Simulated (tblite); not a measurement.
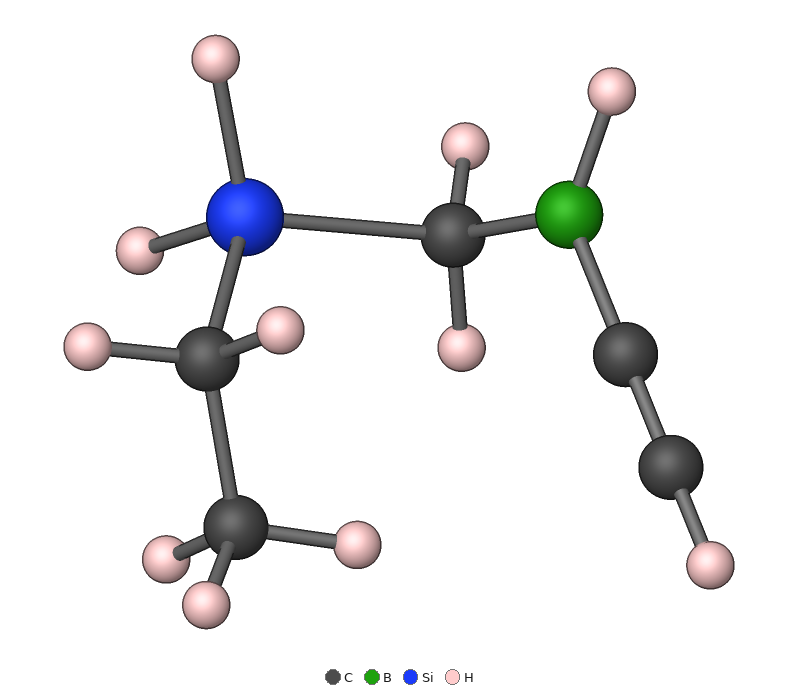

Figure made from data computed with tblite.

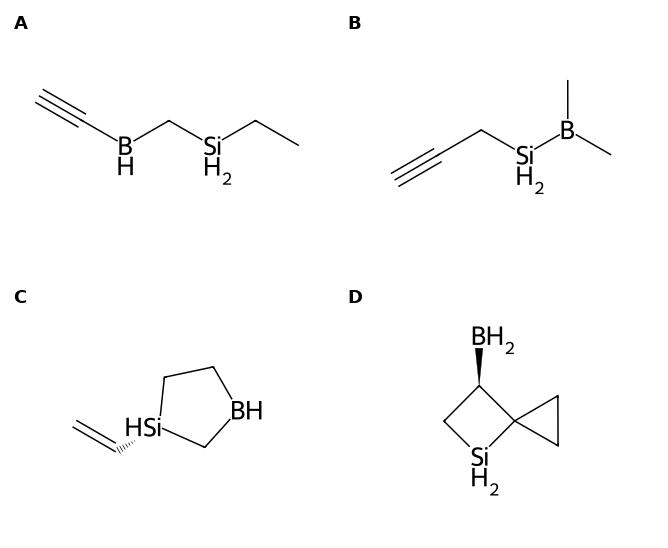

Question: Which structural formula matches the 3D model?

Answer: A, `C#CBC[SiH2]CC`.

Cost: 4 timed runs behind this (inputs of 18 atoms) took 0.49 to 0.5 s of wall time each, on one thread of Arm Neoverse V2. The hosts were shared, so the times are rough.
